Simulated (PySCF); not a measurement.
## Electronic structure of C$_{6}$H$_{13}$NOSi (SMILES C/N=C\[C@H](C)C(=O)C[SiH3]) in real space

Input file:

```
{"job": {"kind": "nmr", "xc": "PBE0", "basis": "pcSseg-1"}, "charge": 0, "multiplicity": 1}
C      1.899530     1.098248     1.579649
N      1.590474     1.473436     0.236504
C      1.021073     0.748611    -0.610263
C      0.508943    -0.672187    -0.511459
C      1.341271    -1.551471    -1.450618
C     -0.941977    -0.637355    -0.975236
O     -1.223811    -0.467584    -2.139304
C     -1.970591    -0.736006     0.093155
Si    -2.367818     1.024940     0.744875
H      1.614920     0.081491     1.871400
H      1.408121     1.812590     2.242737
H      2.976356     1.218524     1.709761
H      0.876980     1.189900    -1.592560
H      0.573111    -1.045403     0.512570
H      1.035126    -2.592084    -1.359601
H      1.186938    -1.233299    -2.478887
H      2.399554    -1.473442    -1.210104
H     -1.641465    -1.371036     0.912806
H     -2.885688    -1.147702    -0.331605
H     -1.199975     1.543024     1.456032
H     -2.725538     1.881560    -0.379352
H     -3.485945     0.874634     1.678653
```

Command:

```sh
OMP_NUM_THREADS=1 python probes_run.py task.json out
```

Geometry: GFN2-xTB.

Level of theory: PySCF 2.14.0, PBE0/pcSseg-1, SCF density, gas phase, non-relativistic.

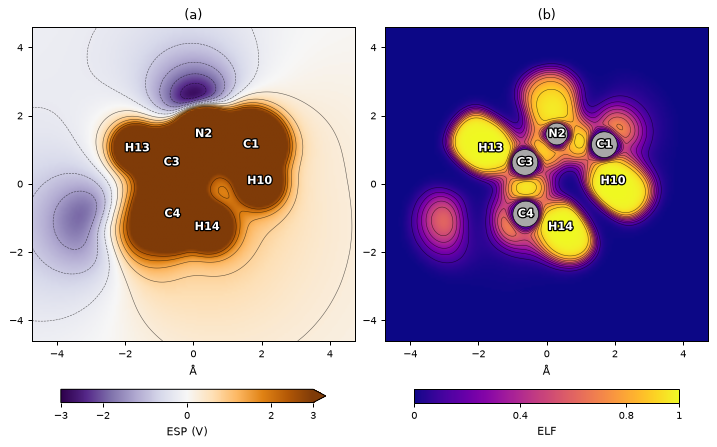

Figure 1. (a) electrostatic potential; (b) ELF on the plane of atoms N2, C3 and H13. Grey discs cover the atomic cores in the ELF map.

What do the fields say about this system?

Answer.
- Atoms in the plane: C, N and H.
- C–N (1.25 Å): the ELF peaks at about 0.90 between the atoms (a multiple bond).
- C–C (1.51 Å): the ELF peaks at about 0.95 between the atoms, as expected for a covalent bond.
- C–H (1.09 Å): the ELF climbs to about 1 towards the hydrogen, as it does in any bond to H (a covalent bond by its length).
- C–N (1.43 Å): the ELF peaks at about 0.95 between the atoms; a shared electron pair.
- The ELF also peaks beside N2, away from the bonds: lone-pair regions.
- In this plane, outside the dense part of the molecule, the potential is most negative (−2.8 V) near N2.

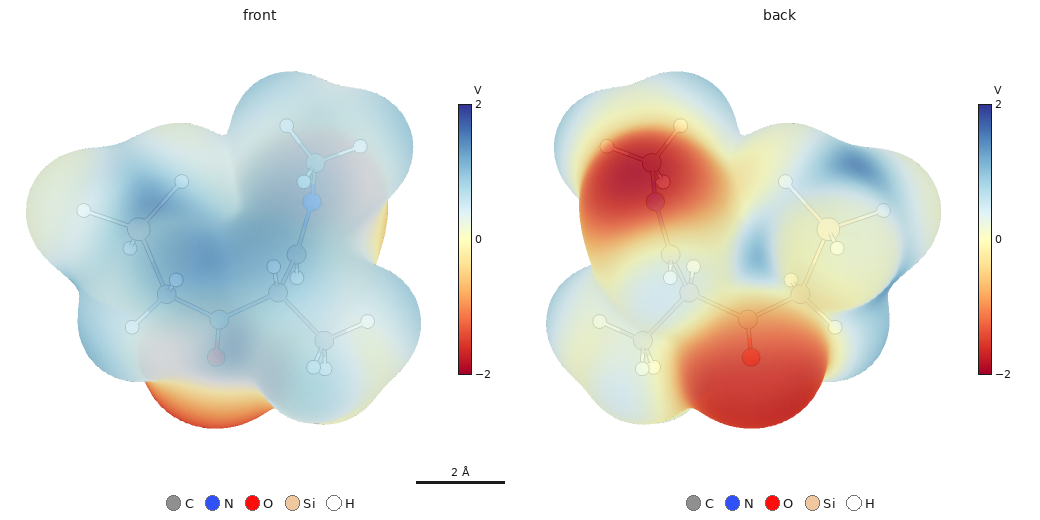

Figure 2. The molecular electrostatic potential painted on the density surface at 0.002 e/bohr³, seen from the front and from behind; the colour scale runs from red (negative) to blue (positive).

Describe the electrostatic potential map.

Answer. The most negative region (about −1.8 V) lies over N2, the most positive (about +1.3 V) over Si9, H14 and H18. N2 is a likely acceptor of a hydrogen bond.

The PBE0/pcSseg-1 NMR shielding run behind this (22 atoms in its input) needed 41 s of wall time on one thread of Intel Xeon 6975P-C, with a peak memory of 1.1 GiB. The host was shared, so the time is rough.
